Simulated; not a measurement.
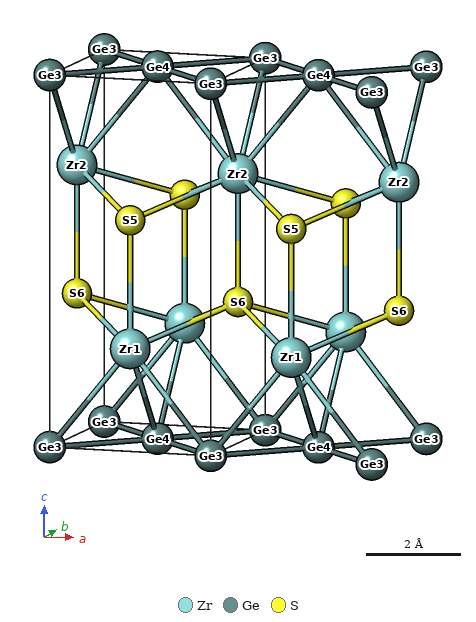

Fig. 1: The input geometry (ball-and-stick view of the cell of the calculation, repeated 2 × 1 × 1, seen slightly off an axis; atoms are numbered from 1 in the order of the input). An atom can appear more than once, as a periodic image. Near neighbours in the periodic cell (some may lie outside the picture): Zr has 4 Ge at 2.88 Å and 5 S at 2.71 to 2.79 Å; Ge has 4 Ge at 2.58 Å and 4 Zr at 2.88 Å; S has 5 Zr at 2.71 to 2.79 Å.

# Single-point calculation of ZrGeS

System: ZrGeS (P4/nmm, 6 atoms in the cell).
Method: DFT, PBE, plane waves, PAW, no spin polarisation.

The structure was built on a prototype by a generator; it need not be a known phase. Some settings of this run were made unusual or wrong on purpose. Figures and captions count atoms from 1; the log counts them from 0 in places.

Log:
```
Warning: crystal.symmetry: narrowed to the stabiliser of the k-point mesh — unitary ops 16 → 8; excluded 8 operations that carry a point of the 8×7×5 mesh (shift [0, 0, 0]) off the mesh (the run samples exactly the mesh kpoints.mp_grid names, as under crystal.symmetry.detect: false, and its converged state has the mesh's symmetry, not the crystal's; ε∞, the Born charges and the force constants of a linear response (`dielectric:` by the response, `phonons.method: dfpt`) are averaged over those of the crystal's operations that the state keeps within a tolerance, where `mesh_tensors`, `unaveraged_element` or `gamma_mean_max_change_ev_ang2` stands beside them; a row that `dielectric.field_direction` solves alone is averaged likewise, with nothing beside; a Γ-centred mesh of equal divisions is mapped onto itself by every operation and keeps the whole group, as does a half-shifted one under kpoints.further_shifts: images)
Engine: dft, aarch64-unknown-linux-gnu
Pseudopotentials: kind: paw
Pseudopotential: Zr, paw, valence charge 12, recommended cutoff 420 eV (normal), Zr.paw
Pseudopotential: Ge, paw, valence charge 14, recommended cutoff 420 eV (normal), Ge.paw
Pseudopotential: S, paw, valence charge 6, recommended cutoff 420 eV (normal), S.paw
Functional definition: PBE
  parameter kappa = 0.804
  parameter beta = 0.06672455060314922
  exchange = pbe_x(kappa = kappa, mu = beta*pi^2/3)
  correlation = pbe_c(beta = beta)
Crystal: 6 atoms, lattice volume = 107.694 Å³
Basis set: ecut = 420 eV, 2075 PW (Γ), exchange–correlation on 50×50×120 points (8 copies of the dense FFT grid, shifted against one another)
Bands: 38, of which v1, the nominal top of the filled ones, is band 32 counted from 1 (31 counted from 0)
Symmetry: 8 space group operations
k-points: 60 of 280
Non-local potential: Zr, projectors of the file, l = 0: 3, l = 1: 2, l = 2: 2, l = 3: 2
Non-local potential: Ge, projectors of the file, l = 0: 2, l = 1: 2, l = 2: 3, l = 3: 1
Non-local potential: S, projectors of the file, l = 0: 2, l = 1: 2, l = 2: 2
PAW form: soft (Blöchl's): semilocal exchange-correlation on the pseudo side does not see the compensation charge
PAW one-centre angular grid: Zr, 590 points (default); XC on 64 Gauss nodes
PAW one-centre angular grid: Ge, 590 points (default); XC on 64 Gauss nodes
PAW one-centre angular grid: S, 110 points (default); XC on 64 Gauss nodes
Initial density: superposition of atomic densities (neutral atoms: chi_scale 0, normalization atom), corrected by the library's trained network
Initial wavefunctions: pseudopotential atomic-orbital guess
Functional: x = pbe(κ = 0.804, μ = 0.2195149727645171), c = pbe(β = 0.06672455060314922)
SCF iter   1: F=—  HF=-18768.725444 eV  |F-HF|=—  |Δ(HF+E_count)|=         —  Δρ=3.88e-3  dr2=2.03e-2  ethr=1.77e-3  ⟨swp⟩=6.1  Hψ=9536  notcnv=0
preconditioner: auto → Kerker (q_TF=auto, 2.502 Å⁻¹)  [metal: Δε(μ)=0.023 eV  Ē_g=7.481 eV  σ=0.050 eV  W_gap=0.25  n_scr=30 (ndim 8)  ℏωp=18.9 eV  f_vac=0.000  D(μ)=1.65/eV (n_scr^D=4)]
SCF iter   2: F=—  HF=-18768.726364 eV  |F-HF|=—  |Δ(HF+E_count)|=   9.20e-4  Δρ=2.06e-3  dr2=5.22e-3  ethr=3.17e-5  ⟨swp⟩=1.2  Hψ=2785  notcnv=0  defer=1
SCF iter   3: F=—  HF=-18768.727983 eV  |F-HF|=—  |Δ(HF+E_count)|=   1.62e-3  Δρ=4.80e-4  dr2=5.34e-4  ethr=8.16e-6  ⟨swp⟩=2.3  Hψ=3040  notcnv=0  defer=4
SCF iter   4: F=—  HF=-18768.728023 eV  |F-HF|=—  |Δ(HF+E_count)|=   3.99e-5  Δρ=1.64e-4  dr2=8.10e-5  ethr=8.35e-7  ⟨swp⟩=2.0  Hψ=3636  notcnv=0  defer=4
SCF iter   5: F=—  HF=-18768.727976 eV  |F-HF|=—  |Δ(HF+E_count)|=   4.69e-5  Δρ=9.73e-5  dr2=3.03e-5  ethr=1.27e-7  ⟨swp⟩=2.3  Hψ=3340  notcnv=0  defer=4
SCF iter   6: F=—  HF=-18768.727975 eV  |F-HF|=—  |Δ(HF+E_count)|=   1.55e-6  Δρ=2.89e-5  dr2=1.08e-6  ethr=4.74e-8  ⟨swp⟩=2.0  Hψ=2789  notcnv=0  defer=4
SCF iter   7: F=-18768.727975 eV  HF=-18768.727975 eV  |F-HF|=2.42e-9  |Δ(HF+E_count)|=   3.53e-7  Δρ=6.31e-6  dr2=6.09e-8  ethr=1.68e-10  ⟨swp⟩=3.0  Hψ=8329  notcnv=0
SCF 1 converged in 7 iterations: F = -18768.727975 eV  dr2 = 6.09e-8
  greatest PAW one-centre occupation: 0.998 electrons in one spin orbital (limit 2), on the Ge atom at site 3 (counted from 0), in its partial waves of l = 2
```

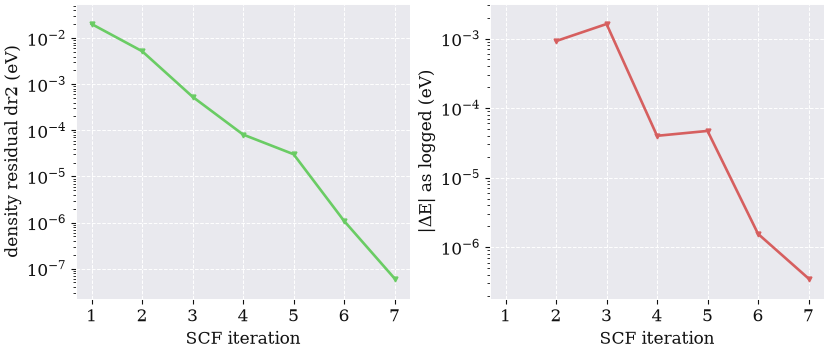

Fig. 2: Convergence of the self-consistent field: density residual dr2 and size of the energy change against the SCF iteration. The residual falls at every step.

```
SCF converged after 7 iterations
Free energy (F): -18768.727975 eV
Harris-Foulkes:  -18768.727975 eV  (|F-HF|=2.42e-9)
Internal energy: -18768.725845 eV  (E = F + TS)
E sigma→0 (E₀):  -18768.726910 eV
Entropy (-TS):   -0.002130 eV (-0.355 meV/atom)
Fermi energy:    13.437956 eV
--- Per-component energies (eV) ---
  E_band       = -337.230590
  E_kinetic    = 1107.142755
  E_local      = -6786.817686  (includes V_loc(G=0)·N_el)
  E_nonlocal   = 1051.653526
  E_hartree    = 2889.407949
  E_xc         = -673.398900
  E_vxc        = -692.537200  (∫ρ·V_xc dr)
  E_paw        = -11147.695179  (= ΣΔE_a)
  E_vpaw       = -795.497116  (= ΣTr[D̂ρ^β])
  E_aug_tail   = 0.000693  (compensation charges beyond the density's cutoff)
  E_ewald      = -5209.019002
  E_smearing   = -0.002130  (= −TS)
  E_closure    = -0.000000  (closes the sum)
  Σ components = -18768.727975   (vs F -18768.727975, Δ=0.00e0)
--- Forces (eV/Å), atoms counted from 1 ---
  atom   1  Zr    -0.00000000     0.00000000     0.02871360
  atom   2  Zr     0.00000000     0.00000000    -0.02871360
  atom   3  Ge     0.00000000     0.00000000     0.01939450
  atom   4  Ge    -0.00000000     0.00000000    -0.01939450
  atom   5  S      0.00000000     0.00000000    -0.02506724
  atom   6  S     -0.00000000     0.00000000     0.02506724
  max |Σ_I F_I| component: 3.47e-18 eV/Å
--- Stress (GPa, compression-positive) ---
       -0.012307       0.000000       0.000000
        0.000000      -0.093979       0.000000
        0.000000       0.000000       0.214871
  P = ⅓ Tr σ = 0.0362 GPa (0.362 kbar)
```

The run was set up as follows.

The input:
```yaml
crystal:
  lattice:
    - [3.6488378599, 0.0, 0.0]
    - [0.0, 3.6488378599, 0.0]
    - [0.0, 0.0, 8.0887703994]
  atoms:
    - { symbol: Zr, position: [0.5, 0.0, 0.2758628248] }
    - { symbol: Zr, position: [0.0, 0.5, 0.7241371752] }
    - { symbol: Ge, position: [0.0, 0.0, 0.0] }
    - { symbol: Ge, position: [0.5, 0.5, 0.0] }
    - { symbol: S, position: [0.5, 0.0, 0.6211492702] }
    - { symbol: S, position: [0.0, 0.5, 0.3788507298] }
basis:
  ecutwfc: 420
  ecutrho_ratio: 4
kpoints:
  mp_grid: { grid: [8, 7, 5] }
hamiltonian:
  xc: pbe
scf:
  occupations: { method: gaussian, width: 0.05 }
  max_iter: 60
output:
  forces: true
  stress: true
```

Launch command:
```bash
dft run input.yaml --threads 4 --pin off --max-ram 7168MiB --backend cpu --events-out ev --progress --plain --runs-dir out
```

Outcome:

```csv
quantity,value
outcome,converged
space group (tolerance 0.01 Å),P4/nmm (129)
electrons treated,64
free energy,−18768.7280 eV
Fermi energy,13.438 eV
pressure,0.04 GPa
largest force (length of the vector),0.029 eV/Å
hardware,"4 threads of Arm Neoverse V1, 24 GiB of memory available, shared host"
wall time,4.1 s (CPU time 16 s)
peak memory,0.55 GiB
```

Diagnosis:

The input was spoiled on purpose: a mesh that breaks the symmetry (`kpoints.mp_grid.grid`). The mesh lacks the symmetry of the lattice, so spurious forces and shear stress can appear. The run converged all the same; its numbers are those of the faulty input and shouldn't be used. Warnings of the run: the k-point mesh lowers the symmetry that the run can use.
